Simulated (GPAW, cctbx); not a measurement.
# BiSe: does the functional change the density? PBE, LDA, revPBE and r²SCAN

BiSe in the cubic space group Fm3̄m; a = 6.161 Å. The same cell was run with PBE, LDA, revPBE and r²SCAN in GPAW, and the bars show how far three structure factors of the conventional cell lie from those by PBE. The geometry is the one relaxed with PBE. Core electrons are frozen as in free atoms, for r²SCAN as in those by PBE.

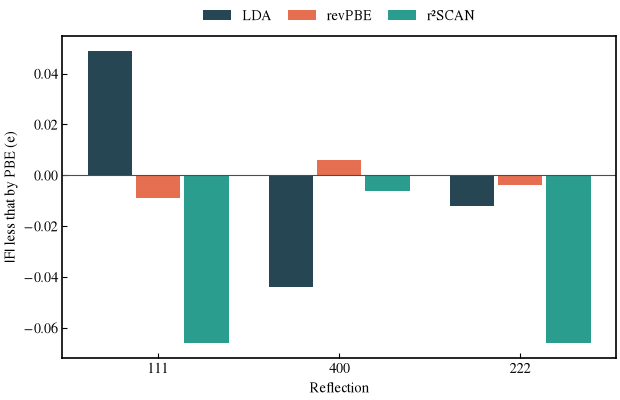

| functional | F(111) (e) | F(400) (e) | F(222) (e) |
| --- | --- | --- | --- |
| PBE | 181.412 | 332.845 | 350.503 |
| LDA | 181.461 | 332.801 | 350.491 |
| revPBE | 181.403 | 332.851 | 350.499 |
| r²SCAN | 181.346 | 332.839 | 350.437 |

The largest difference is −0.066 e, by r²SCAN on 111. For comparison, bonding itself changes |F| of 111 by −0.538 e with PBE, so the choice of functional is a small correction to it. The structure is taken as given: this run doesn't tell whether it is the form that the compound takes at room conditions.

Values given without a source come from calculations.

What the underlying runs cost (BiSe), on shared hosts:

| program | run | level | atoms | k-mesh | cutoff | hardware | runs | wall time |
| --- | --- | --- | --- | --- | --- | --- | --- | --- |
| GPAW | SCF and density | PBE | 2 | 5×5×5 | 450 eV | 4 MPI ranks of Arm Neoverse N1 | 1 | 9.7 s |
| cctbx | structure factors | – | – | – | – | 1 thread of Arm Neoverse N1 | 4 | 0.37 to 0.59 s each |
| GPAW | SCF and density | LDA | 2 | 5×5×5 | 450 eV | 4 MPI ranks of Arm Neoverse N1 | 1 | 8.7 s |
| GPAW | SCF and density | revPBE | 2 | 5×5×5 | 450 eV | 4 MPI ranks of Arm Neoverse N1 | 1 | 8.2 s |
| GPAW | SCF and density | r2SCAN | 2 | 5×5×5 | 450 eV | 4 MPI ranks of Arm Neoverse N1 | 1 | 33 s |

Each time is that of one step. Some steps read the files of earlier runs, which need not all be listed here.
